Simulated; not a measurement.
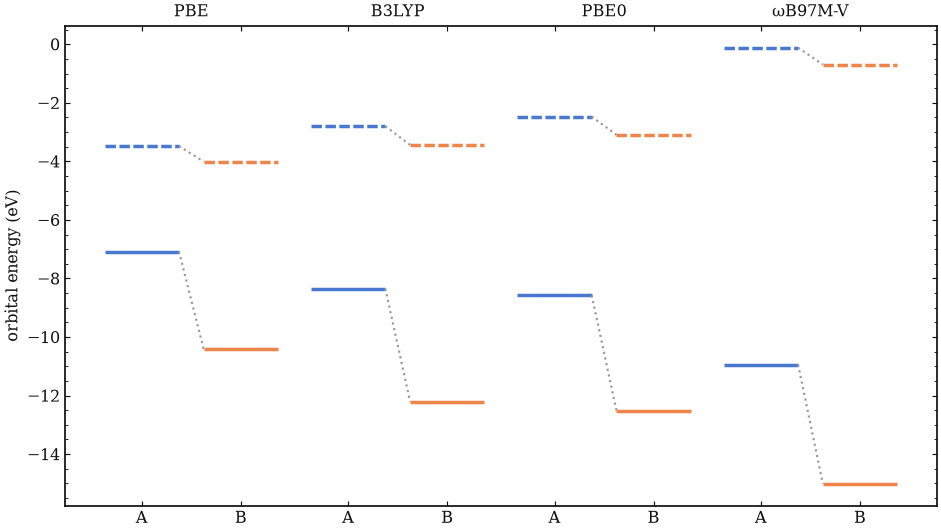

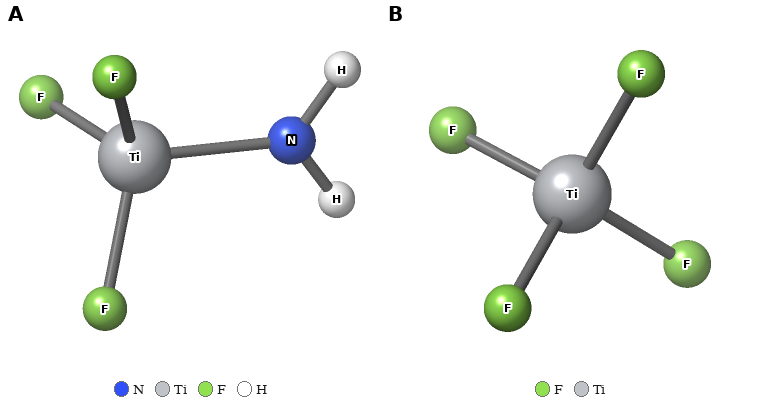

One change: A, TiNH₂F₃ (SMILES [NH2][Ti]([F])([F])[F]), becomes B, TiF₄ (SMILES [F][Ti]([F])([F])[F]). NH₂ on Ti is replaced by F. HOMO (solid) and LUMO (dashed) computed in def2-TZVPP at PBE0-D4/def2-TZVP geometries, both minima by their frequencies, gas phase.

Question: What does the change do to HOMO and LUMO?

Answer: PBE: the HOMO falls by 3.34 eV, the LUMO falls by 0.53 eV, and the separation goes from 3.60 to 6.42 eV. B3LYP: the HOMO falls by 3.87 eV, the LUMO falls by 0.64 eV, and the separation goes from 5.55 to 8.78 eV. PBE0: the HOMO falls by 3.94 eV, the LUMO falls by 0.63 eV, and the separation goes from 6.11 to 9.42 eV. ωB97M-V: the HOMO falls by 4.07 eV, the LUMO falls by 0.58 eV, and the separation goes from 10.83 to 14.32 eV.

Question: Do the functionals agree on the effect?

Answer: They agree on the direction for both levels; the HOMO shift lies between −4.07 and −3.34 eV and the LUMO shift between −0.64 and −0.53 eV, while the separations themselves differ by up to 7.9 eV between functionals.
